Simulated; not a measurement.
**Ta2NS2 MXene monolayer in a perpendicular field**

Aim: how the Ta2NS2 MXene monolayer screens a field along its normal, and what the field does to its bands. A positive field points along +c.

Method: plane-wave DFT, PBE-D3(BJ), built-in PAW (set soft_1); PAW set soft_1, in the first sound run; inputs show where later runs differ.

## Step 1: The structure

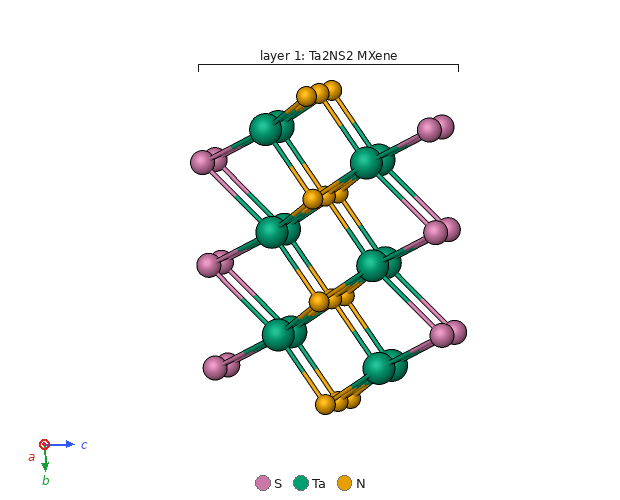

The starting structure, seen from the side, with the c axis across the page (sulfur pink, tantalum teal, nitrogen orange). 2×3×1 cells are drawn. Some periodic images of atoms are drawn too.

The cell holds 5 atoms: 2 S, 2 Ta and 1 N. Cell: a = 3.155 Å, b = 3.155 Å, c = 43.244 Å, α = 90.0°, β = 90.0°, γ = 120.0°. Vacuum lies along c.

## Step 2: Relaxing the slab

The starting cell is a guess, so the in-plane lattice and the atoms are relaxed first, with the slab cut off from its images along the normal.

Contents of input.yaml:

```yaml
crystal:
  lattice:
    - [3.15458, 0.0, 0.0]
    - [-1.57729, 2.7319464183, 0.0]
    - [0.0, 0.0, 43.2441631042]
  atoms:
    - { symbol: S, position: [0.3333333333, 0.6666666667, 0.4289596253] }
    - { symbol: Ta, position: [0.6666666667, 0.3333333333, 0.471216619] }
    - { symbol: "N", position: [0.0, 0.0, 0.5] }
    - { symbol: Ta, position: [0.3333333333, 0.6666666667, 0.528783381] }
    - { symbol: S, position: [0.6666666667, 0.3333333333, 0.5710403747] }
  periodic: [true, true, false]
kpoints:
  mp_grid: { grid: [12, 12, 1] }
hamiltonian:
  xc: pbe
  dispersion: d3bj
  pseudopotentials: { kind: paw, paw: { folder: soft_1 } }
scf:
  occupations: { method: fermi_dirac, width: 0.05 }
  convergence: { dr2_threshold: 1.0e-09 }
relax:
  f_tol: 0.004
  max_steps: 90
  cell: {}
output:
  write_potential: true
  write_density: true
  volumetric_format: npy
```

On the command line:

```console
dft run input.yaml --threads 4 --pin off --max-ram 6144MiB --backend cpu --events-out ev --progress --plain --runs-dir out
```

Numbers of over 12 decimals in the logs are rounded to 6 here.

The program printed:

```text
Warning: relax.cell: scf.convergence.dr2_threshold = 1e-9 eV is looser than the 1.91839896452e-10 eV advised for a relaxation that steers and ends on the stress (1e-10 eV for each atom of the cell: 5, times the square of relax.cell.stress_2d_tol = 0.05 N/m over 16.1 Å (the atoms' height at the walk's start and 5 Å past either face), 3.097e-2 GPa, over a crystal's default 0.05). What an SCF threshold leaves in a stress goes as its square root, and in the free energy as the threshold itself, and one threshold admits the most on a small cell: [figures from the program's tests cut] Set scf.convergence.dr2_threshold to 1.91839896452e-10 eV or tighter. [rest of the remark cut]
Engine: dft, aarch64-unknown-linux-gnu
Pseudopotentials: kind: paw
Pseudopotential: S, paw, valence charge 6, recommended cutoff 420 eV (normal), soft_1/S.paw
Pseudopotential: Ta, paw, valence charge 13, recommended cutoff 420 eV (normal), soft_1/Ta.paw
Pseudopotential: N, paw, valence charge 5, recommended cutoff 420 eV (normal), soft_1/N.paw
Functional definition: PBE
  parameter kappa = 0.804
  parameter beta = 0.066725
  exchange = pbe_x(kappa = kappa, mu = beta*pi^2/3)
  correlation = pbe_c(beta = beta)
Crystal: 5 atoms, lattice volume = 372.684 Å³
Basis set: ecut = 420 eV, 7189 PW (Γ), exchange–correlation on 48×48×600 points (8 copies of the dense FFT grid, shifted against one another)
Bands: 27, of which v1, the nominal top of the filled ones, is band 22 counted from 1 (21 counted from 0)
Symmetry: 12 space group operations
Space group: P-3m1 (ITA 164), of the structure as read, at distance tolerance 7.2e-5 Å
k-points: 19 of 144
Non-local potential: S, projectors of the file, l = 0: 2, l = 1: 2, l = 2: 1
Non-local potential: Ta, projectors of the file, l = 0: 3, l = 1: 2, l = 2: 2, l = 3: 1
Non-local potential: N, projectors of the file, l = 0: 2, l = 1: 2, l = 2: 1
PAW form: soft (Blöchl's): semilocal exchange-correlation on the pseudo side does not see the compensation charge
PAW one-centre angular grid: S, 110 points (default); XC on 64 Gauss nodes
PAW one-centre angular grid: Ta, 590 points (default); XC on 64 Gauss nodes
PAW one-centre angular grid: N, 110 points (default); XC on 64 Gauss nodes
Initial density: superposition of atomic densities (neutral atoms: chi_scale 0, normalization atom)
Initial wavefunctions: pseudopotential atomic-orbital guess
Functional: x = pbe(κ = 0.804, μ = 0.219515), c = pbe(β = 0.066725)
SCF iter   1: F=—  HF=-22062.822546 eV  |F-HF|=—  |Δ(HF+E_count)|=         —  Δρ=4.03e-2  dr2=8.12e0  ethr=3.10e-3  ⟨swp⟩=14.0  Hψ=4111  notcnv=0
preconditioner: auto → LDOS  [metal: Δε(μ)=0.068 eV  Ē_g=9.264 eV  σ=0.050 eV  W_gap=0.32  n_scr=26 (ndim 8)  ℏωp=10.0 eV  f_vac=0.766  D(μ)=1.91/eV (n_scr^D=12)  β→1.0]
SCF iter   2: F=—  HF=-22061.000677 eV  |F-HF|=—  |Δ(HF+E_count)|=    1.82e0  Δρ=1.83e-2  dr2=1.23e0  ethr=3.10e-3  ⟨swp⟩=5.6  Hψ=1826  notcnv=0  defer=5
SCF iter   3: F=—  HF=-22060.698485 eV  |F-HF|=—  |Δ(HF+E_count)|=   3.02e-1  Δρ=3.75e-3  dr2=8.23e-2  ethr=2.86e-3  ⟨swp⟩=3.7  Hψ=1313  notcnv=0  defer=3
SCF iter   4: F=—  HF=-22060.681721 eV  |F-HF|=—  |Δ(HF+E_count)|=   1.68e-2  Δρ=9.86e-4  dr2=1.08e-2  ethr=1.91e-4  ⟨swp⟩=3.8  Hψ=1433  notcnv=0  defer=3
SCF iter   5: F=—  HF=-22060.680942 eV  |F-HF|=—  |Δ(HF+E_count)|=   7.79e-4  Δρ=2.66e-4  dr2=1.65e-4  ethr=2.51e-5  ⟨swp⟩=3.3  Hψ=999  notcnv=0  defer=3
SCF iter   6: F=—  HF=-22060.681141 eV  |F-HF|=—  |Δ(HF+E_count)|=   1.99e-4  Δρ=6.57e-5  dr2=1.12e-5  ethr=3.84e-7  ⟨swp⟩=4.1  Hψ=1364  notcnv=0  defer=3
SCF iter   7: F=—  HF=-22060.681134 eV  |F-HF|=—  |Δ(HF+E_count)|=   6.99e-6  Δρ=1.08e-5  dr2=4.14e-7  ethr=2.61e-8  ⟨swp⟩=3.9  Hψ=1281  notcnv=0  defer=3
SCF iter   8: F=—  HF=-22060.680943 eV  |F-HF|=—  |Δ(HF+E_count)|=   1.90e-4  Δρ=2.50e-6  dr2=1.67e-8  ethr=9.62e-10  ⟨swp⟩=3.6  Hψ=1282  notcnv=0  defer=3
SCF iter   9: F=—  HF=-22060.680943 eV  |F-HF|=—  |Δ(HF+E_count)|=   1.52e-7  Δρ=7.15e-7  dr2=2.45e-9  ethr=2.33e-12  ⟨swp⟩=15.5  Hψ=5486  notcnv=0
SCF iter  10: F=-22060.680943 eV  HF=-22060.680943 eV  |F-HF|=6.30e-9  |Δ(HF+E_count)|=   1.06e-8  Δρ=1.75e-7  dr2=1.04e-10  ethr=2.33e-12  ⟨swp⟩=12.9  Hψ=4525  notcnv=0
SCF 1 converged in 10 iterations: F = -22060.680943 eV  dr2 = 1.04e-10
  greatest PAW one-centre occupation: 0.999 electrons in one spin orbital (limit 2), on the Ta atom at site 3 (counted from 0), in its partial waves of l = 0
relax step   1: F+E_penalty+E_count = -22060.68094343 eV  Δ(F+E_penalty+E_count) = +0.000e0 eV  max|allowed force component| = 2.408e0 eV/Å  Δτ_max = 0.0000 Å  P = +0.893 N/m  Ω = 372.684 Å³  fix = [c, alpha, beta]  reactions: c +0.000 N/m  (10 SCF iters, accepted)
Crystal: 5 atoms, lattice volume = 376.641 Å³
Basis set: ecut = 420 eV, 7345 PW (Γ), exchange–correlation on 48×48×600 points (8 copies of the dense FFT grid, shifted against one another)
Initial density: handed on by an earlier stage of this run
Initial wavefunctions: those handed on with the density
iter 1 solved again at ethr=5.25e-4 eV; its pass at ethr=3.10e-3 eV (dr2=2.26e-1 eV) is discarded
SCF iter   1: F=—  HF=-22061.249013 eV  |F-HF|=—  |Δ(HF+E_count)|=         —  Δρ=5.02e-3  dr2=2.34e-1  ethr=5.25e-4  ⟨swp⟩=2.3  Hψ=5297  notcnv=0
preconditioner: auto → LDOS  [metal: Δε(μ)=0.071 eV  Ē_g=8.773 eV  σ=0.050 eV  W_gap=0.34  n_scr=26 (ndim 8)  ℏωp=9.9 eV  f_vac=0.781  D(μ)=1.92/eV (n_scr^D=12)  β→1.0]
SCF iter   2: F=—  HF=-22061.233025 eV  |F-HF|=—  |Δ(HF+E_count)|=   1.60e-2  Δρ=2.84e-3  dr2=1.24e-1  ethr=5.25e-4  ⟨swp⟩=4.1  Hψ=1058  notcnv=0
SCF iter   3: F=—  HF=-22061.211580 eV  |F-HF|=—  |Δ(HF+E_count)|=   2.14e-2  Δρ=4.52e-4  dr2=1.86e-3  ethr=2.89e-4  ⟨swp⟩=3.8  Hψ=1089  notcnv=0
SCF iter   4: F=—  HF=-22061.211737 eV  |F-HF|=—  |Δ(HF+E_count)|=   1.56e-4  Δρ=1.29e-4  dr2=6.98e-5  ethr=4.32e-6  ⟨swp⟩=3.5  Hψ=1185  notcnv=0
SCF iter   5: F=—  HF=-22061.211782 eV  |F-HF|=—  |Δ(HF+E_count)|=   4.54e-5  Δρ=2.45e-5  dr2=2.06e-6  ethr=1.62e-7  ⟨swp⟩=3.8  Hψ=1243  notcnv=0
SCF iter   6: F=—  HF=-22061.211597 eV  |F-HF|=—  |Δ(HF+E_count)|=   1.85e-4  Δρ=5.58e-6  dr2=7.82e-8  ethr=4.79e-9  ⟨swp⟩=3.8  Hψ=1276  notcnv=0
SCF iter   7: F=—  HF=-22061.211597 eV  |F-HF|=—  |Δ(HF+E_count)|=   4.57e-7  Δρ=1.74e-6  dr2=1.61e-8  ethr=1.82e-10  ⟨swp⟩=3.6  Hψ=1262  notcnv=0
SCF iter   8: F=-22061.211598 eV  HF=-22061.211598 eV  |F-HF|=8.87e-9  |Δ(HF+E_count)|=   4.65e-8  Δρ=3.98e-7  dr2=5.97e-10  ethr=2.33e-12  ⟨swp⟩=12.9  Hψ=5602  notcnv=0
SCF 2 converged in 8 iterations: F = -22061.211598 eV  dr2 = 5.97e-10
[...]
SCF iter   6: F=—  HF=-22061.433741 eV  |F-HF|=—  |Δ(HF+E_count)|=   3.31e-5  Δρ=1.86e-5  dr2=1.18e-6  ethr=2.98e-8  ⟨swp⟩=3.2  Hψ=1010  notcnv=0  defer=4
SCF iter   7: F=—  HF=-22061.433553 eV  |F-HF|=—  |Δ(HF+E_count)|=   1.89e-4  Δρ=4.55e-6  dr2=4.66e-8  ethr=2.75e-9  ⟨swp⟩=3.2  Hψ=1132  notcnv=0  defer=4
SCF iter   8: F=—  HF=-22061.433553 eV  |F-HF|=—  |Δ(HF+E_count)|=   2.86e-7  Δρ=1.37e-6  dr2=3.36e-9  ethr=1.08e-10  ⟨swp⟩=3.7  Hψ=1218  notcnv=0  defer=4
SCF iter   9: F=-22061.433553 eV  HF=-22061.433553 eV  |F-HF|=6.88e-9  |Δ(HF+E_count)|=   7.83e-8  Δρ=2.86e-7  dr2=2.41e-10  ethr=2.33e-12  ⟨swp⟩=13.9  Hψ=4854  notcnv=0
SCF 3 converged in 9 iterations: F = -22061.433553 eV  dr2 = 2.41e-10
relax step   3: F+E_penalty+E_count = -22061.43355287 eV  Δ(F+E_penalty+E_count) = -2.220e-1 eV  max|allowed force component| = 9.837e-1 eV/Å  Δτ_max = 0.1950 Å  P = +0.913 N/m  Ω = 406.644 Å³  energy of the carried Pulay correction = -4.149e-3 eV  fix = [c, alpha, beta]  reactions: c +0.000 N/m  (9 SCF iters, accepted)
[...]
relax step   4: F+E_penalty+E_count = -22061.47690615 eV  Δ(F+E_penalty+E_count) = -4.335e-2 eV  max|allowed force component| = 1.654e-1 eV/Å  Δτ_max = 0.0612 Å  P = +0.225 N/m  Ω = 401.467 Å³  energy of the carried Pulay correction = -3.540e-3 eV  fix = [c, alpha, beta]  reactions: c +0.000 N/m  (9 SCF iters, accepted)
[...]
relax step   5: F+E_penalty+E_count = -22061.47955605 eV  Δ(F+E_penalty+E_count) = -2.650e-3 eV  max|allowed force component| = 1.285e-2 eV/Å  Δτ_max = 0.0171 Å  P = +0.028 N/m  Ω = 403.473 Å³  energy of the carried Pulay correction = -3.777e-3 eV  fix = [c, alpha, beta]  reactions: c +0.000 N/m  (8 SCF iters, accepted)
[...]
relax step   6: F+E_penalty+E_count = -22061.47957444 eV  Δ(F+E_penalty+E_count) = -1.839e-5 eV  max|allowed force component| = 8.036e-4 eV/Å  Δτ_max = 0.0010 Å  P = +0.006 N/m  Ω = 403.427 Å³  energy of the carried Pulay correction = -3.772e-3 eV  fix = [c, alpha, beta]  reactions: c +0.000 N/m  (6 SCF iters, accepted)
[...]
relax step   7: F+E_penalty+E_count = -22061.48566249 eV  Δ(F+E_penalty+E_count) = -6.088e-3 eV  max|allowed force component| = 1.279e-3 eV/Å  Δτ_max = 0.0000 Å  P = +0.111 N/m  Ω = 403.427 Å³  fix = [c, alpha, beta]  reactions: c +0.000 N/m  stress off target by 1.11e-1 N/m on what of the cell is left free  SCF on the basis re-selected at this cell (its energy is not comparable with the rows above)  (6 SCF iters)
[...]
relax step   8: F+E_penalty+E_count = -22061.48564838 eV  Δ(F+E_penalty+E_count) = +1.411e-5 eV  max|allowed force component| = 2.389e-3 eV/Å  Δτ_max = 0.0011 Å  P = -0.000 N/m  Ω = 403.768 Å³  energy of the carried Pulay correction = -4.038e-5 eV  fix = [c, alpha, beta]  reactions: c -0.000 N/m  (6 SCF iters, accepted)
iter 1 solved again at ethr=8.35e-7 eV; its pass at ethr=3.10e-3 eV (dr2=3.59e-4 eV) is discarded
SCF iter   1: F=—  HF=-22061.485802 eV  |F-HF|=—  |Δ(HF+E_count)|=         —  Δρ=4.84e-6  dr2=1.88e-8  ethr=8.35e-7  ⟨swp⟩=6.5  Hψ=6875  notcnv=0
eigensolver tolerance schedule: the retry pair's looser diagonalisation over-reported the residual by 19107.48 of it (diagonalisation noise at an unbounded share of the residual, at the tolerance the schedule requests for it); recorded, not acted on — ethr = c·dr2/N_el stays at c = 1.0e-1
preconditioner: auto → LDOS  [insulator: Δε(μ)=0.179 eV  Ē_g=8.753 eV  σ=0.050 eV  W_gap=0.61  n_scr=24 (ndim 8)  ℏωp=9.6 eV  f_vac=0.787  D(μ)=1.11/eV (n_scr^D=8)  ε∞_Penn≈2.2  β→1.0]
SCF iter   2: F=—  HF=-22061.485688 eV  |F-HF|=—  |Δ(HF+E_count)|=   1.14e-4  Δρ=2.67e-6  dr2=9.31e-8  ethr=4.37e-11  ⟨swp⟩=7.3  Hψ=2538  notcnv=0
SCF iter   3: F=—  HF=-22061.485688 eV  |F-HF|=—  |Δ(HF+E_count)|=   5.76e-9  Δρ=1.04e-6  dr2=3.68e-9  ethr=4.37e-11  ⟨swp⟩=3.8  Hψ=1063  notcnv=0
SCF iter   4: F=—  HF=-22061.485688 eV  |F-HF|=—  |Δ(HF+E_count)|=   4.49e-8  Δρ=3.34e-7  dr2=1.38e-9  ethr=8.57e-12  ⟨swp⟩=3.1  Hψ=1238  notcnv=0
SCF iter   5: F=-22061.485688 eV  HF=-22061.485688 eV  |F-HF|=3.18e-9  |Δ(HF+E_count)|=   4.15e-8  Δρ=1.84e-7  dr2=1.70e-10  ethr=2.33e-12  ⟨swp⟩=18.8  Hψ=4965  notcnv=0
SCF 9 converged in 5 iterations: F = -22061.485688 eV  dr2 = 1.70e-10
relax step   9: F+E_penalty+E_count = -22061.48568799 eV  Δ(F+E_penalty+E_count) = -3.962e-5 eV  max|allowed force component| = 2.388e-3 eV/Å  Δτ_max = 0.0000 Å  P = -0.000 N/m  Ω = 403.768 Å³  fix = [c, alpha, beta]  reactions: c -0.000 N/m  stress off target by 1.63e-4 N/m on what of the cell is left free  SCF on the basis re-selected at this cell (its energy is not comparable with the rows above)  (5 SCF iters)
basis re-selected at this cell: Δ(F+E_penalty+E_count) = -3.962e-5 eV, ΔP = +0.000 N/m vs the last step (what re-selecting the basis moved, of the pressure what is left beyond the Pulay correction that the steps carried, after the strain that the cell walked since its last selection, with what the two solves' SCF thresholds leave and, on support functions, any second-order correction that the steps lacked; it is no m [...]
SCF converged after 5 iterations
Free energy (F): -22061.485688 eV
Harris-Foulkes:  -22061.485688 eV  (|F-HF|=3.18e-9)
Internal energy: -22061.476225 eV  (E = F + TS)
E sigma→0 (E₀):  -22061.480957 eV
Entropy (-TS):   -0.009463 eV (-1.893 meV/atom)
Fermi energy:    -5.045758 eV
--- Per-component energies (eV) ---
  E_band       = -1099.804435
  E_kinetic    = 1128.516193
  E_local      = -158995.444318  (includes V_loc(G=0)·N_el)
  E_nonlocal   = 82.634034
  E_hartree    = 78820.177139
  E_xc         = -881.261137
  E_vxc        = -710.145100  (∫ρ·V_xc dr)
  E_paw        = -17954.533879  (= ΣΔE_a)
  E_vpaw       = -245.720520  (= ΣTr[D̂ρ^β])
  E_aug_tail   = 0.001039  (compensation charges beyond the density's cutoff)
  E_ewald      = 75740.160465
  E_disp       = -1.725761  (pairwise vdW)
  E_smearing   = -0.009463  (= −TS)
  E_closure    = 0.000000  (closes the sum)
  Σ components = -22061.485688   (vs F -22061.485688, Δ=0.00e0)
--- Forces (eV/Å), atoms counted from 1 ---
  atom   1  S      0.00000000     0.00000000    -0.00191001
  atom   2  Ta    -0.00000000    -0.00000000     0.00238801
  atom   3  N      0.00000000     0.00000000     0.00000000
  atom   4  Ta     0.00000000     0.00000000    -0.00238801
  atom   5  S     -0.00000000    -0.00000000     0.00191001
  max |Σ_I F_I| component: 1.27e-17 eV/Å
--- 2D stress c σ (N/m, compression-positive) ---
       -0.000163       0.000000      -0.000000
        0.000000      -0.000163       0.000000
       -0.000000       0.000000      -0.000000
  P = ½ c Tr σ = -0.0002 N/m
--- Band table (eV; the first three rows and the last of 19) ---
  k-point 0: bands = [... 18 lower, -6.4421, -6.4421, -6.1902, -6.1902, -5.4278, -4.3938, -3.6266, -3.6266, ... 1 higher]
  k-point 1: bands = [... 18 lower, -7.1962, -6.9687, -6.2013, -5.6748, -5.1869, -4.0947, -3.6371, -3.5008, ... 1 higher]
  k-point 2: bands = [... 18 lower, -7.4655, -7.3065, -6.7694, -5.2403, -4.7974, -3.8548, -3.2424, -3.0243, ... 1 higher]
  k-point 18: bands = [... 18 lower, -8.9352, -8.9352, -5.2237, -5.2237, -4.5485, -2.4951, -2.4951, -2.0980, ... 1 higher]
  the weakly bound empty levels are not read free of the cell's end (no_gap_told)
--- Relaxed structure (7 steps of the walk, 7 accepted, 2 SCFs on fresh bases) ---
  F+E_penalty+E_count = -22061.48568799 eV   max|allowed force component| = 2.388e-3 eV/Å   (the final SCF, on the basis selected at the relaxed cell)
  cell:  # Å, volume = 403.7677 Å³
    - [3.283498, 0.0, 0]
    - [-1.641749, 2.843593, 0]
    - [0, 0, 43.2441631042]
  atoms:
    - { symbol: S, position: [0.333333, 0.666667, 0.436913] }
    - { symbol: Ta, position: [0.666667, 0.333333, 0.473677] }
    - { symbol: N, position: [0, 0, 0.500000] }
    - { symbol: Ta, position: [0.333333, 0.666667, 0.526323] }
    - { symbol: S, position: [0.666667, 0.333333, 0.563087] }
```

The job ended after 36 s (4 threads of Arm Neoverse V1, shared host; peak memory 0.8 GiB; 2.3 min of CPU time).

Relaxation path:

```
step  energy less that of the first step (eV)  largest force component (eV/Å)  volume (Å³)
   1                                   0.0000                          2.4079       372.68
   2                                  -0.5307                          0.9267       376.64
   3                                  -0.7526                          0.9837       406.64
   4                                  -0.7960                          0.1654       401.47
   5                                  -0.7986                          0.0128       403.47
   6                                  -0.7986                          0.0008       403.43
  7*                                  -0.8047                          0.0013       403.43
   8                                  -0.8047                          0.0024       403.77
  9*                                  -0.8047                          0.0024       403.77
```

Relaxation steps marked * repeat the geometry before them on a plane-wave basis chosen anew for their cell, so energy and pressure can jump there.

The run keeps the 12 symmetry operations that it works with, so distortions that break them were not tested.

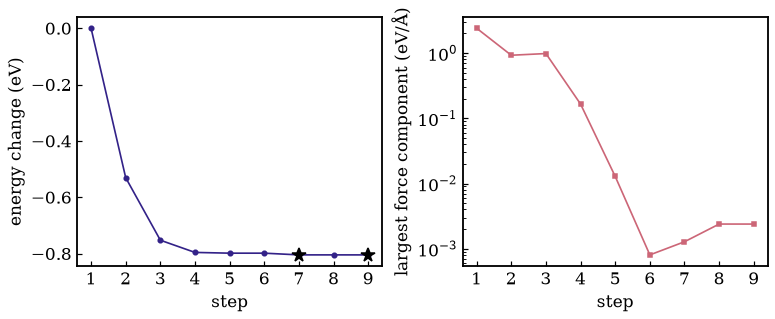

Energy and largest force along the relaxation. Stars mark steps on a basis chosen anew.

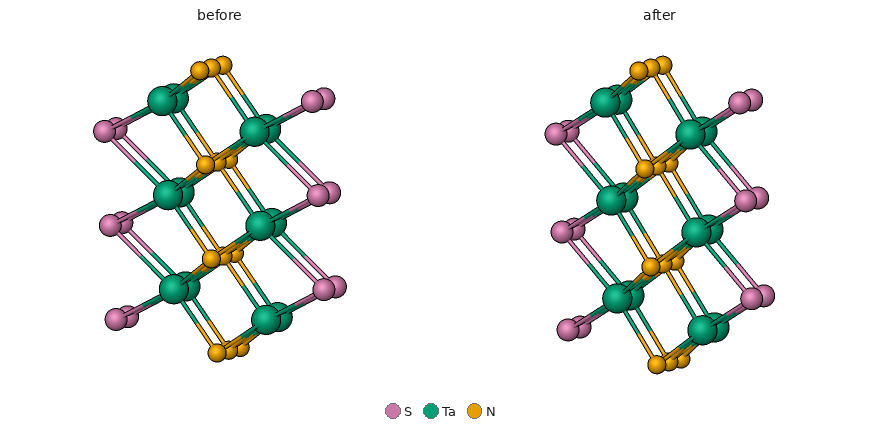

The structure before and after the relaxation, drawn at the same scale.

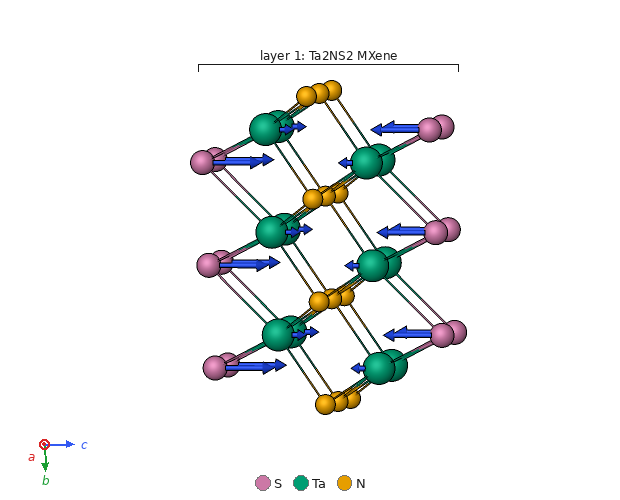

Displacements in the relaxation, exaggerated, measured against the changing cell; the longest in the cell stands for 0.34 Å. 2×3×1 cells are drawn. Some periodic images of atoms are drawn too.

```
cell as run  before  after  change
      a (Å)   3.155  3.283  +4.1 %
      b (Å)   3.155  3.283  +4.1 %
```

The atoms that moved most (Å, along periodic axes as changes of fractional coordinates times the final cell, across vacuum about the mean position):

```
atom     dx     dy      dz  length
  S5  0.000  0.000  -0.344   0.344
  S1  0.000  0.000   0.344   0.344
 Ta4  0.000  0.000  -0.106   0.106
 Ta2  0.000  0.000   0.106   0.106
```

Final coordinates:

```xyz
5
Lattice="3.2835 0.0000 0.0000 -1.6417 2.8436 0.0000 0.0000 0.0000 43.2442" Properties=species:S:1:pos:R:3
S     0.0000    1.8957   18.8939
Ta    1.6417    0.9479   20.4838
N     0.0000    0.0000   21.6221
Ta    0.0000    1.8957   22.7604
S     1.6417    0.9479   24.3502
```

This step gave:

* energy at zero smearing: -22061.4810 eV

The lattice constant a goes from 3.155 to 3.283 Å.

[end of part 1 of 4]

[Logs are printed without paths, hosts, clocks, repeated set-up lines and the standing remarks that a program may print on its own settings, such as how far it seeks lower states.]

[Hosts, paths, dates, database ids (printed as entryN), source tags and the programs' standing remarks are cut or masked in the printed files.]

[Maps of the electrostatic potential energy from the program leave out the sawtooth potential of an applied field or a dipole correction, so their vacuum need not be flat; planar profiles and work functions include it.]
